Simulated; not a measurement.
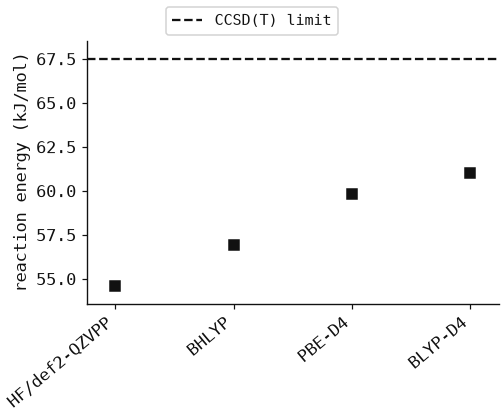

Electronic reaction energy of CH₆B₂GeO ([GeH3][CH]1BOB1) + CH₄ (C) → C₂H₆B₂O (CC1BOB1) + GeH₄ ([GeH4]) (SMILES in brackets) at several levels (functionals in def2-TZVPP unless a basis is named), isolated molecules at PBE0-D4 triple-zeta geometries, minima by their frequencies, no zero-point or thermal terms. The line is frozen-core CCSD(T) at the basis limit (MP2 extrapolated from triple and quadruple zeta, plus CCSD(T) less MP2 in a smaller set). No dispersion term is added to BHLYP.

> What range do the values span, the line included?

From 54.6 kJ/mol (HF/def2-QZVPP) to 67.5 kJ/mol (CCSD(T) limit).

> What do zero-point energy and temperature add?

Zero-point change −3.0 kJ/mol; at 298.15 K and 1 bar the CCSD(T) limit plus thermal terms gives an enthalpy of reaction of 62.6 and a free energy of 63.6 kJ/mol (harmonic PBE0-D4 modes, ideal gas).

Known limits of this run: no scalar relativity up to krypton; outer-core shells are correlated without core-valence functions, which makes the correlated values less sure.
